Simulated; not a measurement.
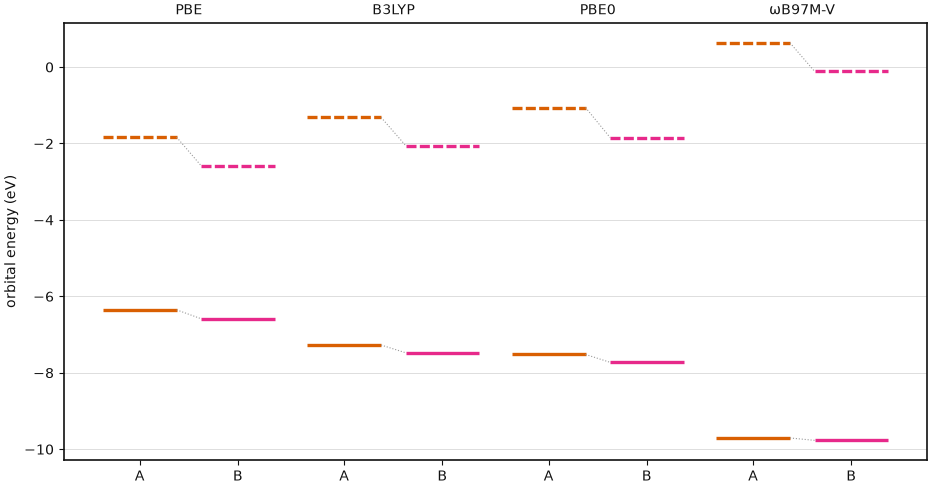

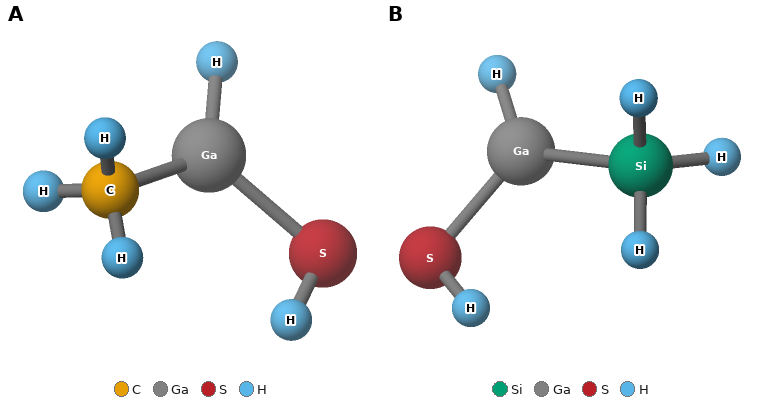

One change: A, CH₅GaS (SMILES [CH3][GaH][SH]), becomes B, GaSiH₅S (SMILES [SiH3][GaH][SH]). CH₃ on Ga is replaced by SiH₃. HOMO (solid) and LUMO (dashed) computed in def2-TZVPP at PBE0-D4/def2-TZVP geometries, both minima by their frequencies, gas phase. Empty levels above zero depend strongly on the basis.

> What does the change do to HOMO and LUMO?

PBE: the HOMO falls by 0.23 eV, the LUMO falls by 0.75 eV, and the separation goes from 4.52 to 4.00 eV. B3LYP: the HOMO falls by 0.20 eV, the LUMO falls by 0.74 eV, and the separation goes from 5.96 to 5.42 eV. PBE0: the HOMO falls by 0.21 eV, the LUMO falls by 0.78 eV, and the separation goes from 6.46 to 5.88 eV. ωB97M-V: the HOMO falls by 0.06 eV, the LUMO falls by 0.74 eV, and the separation goes from 10.34 to 9.66 eV.

> Do the functionals agree on the effect?

They agree on the direction for both levels; the HOMO shift lies between −0.23 and −0.06 eV and the LUMO shift between −0.78 and −0.74 eV, while the separations themselves differ by up to 5.8 eV between functionals.
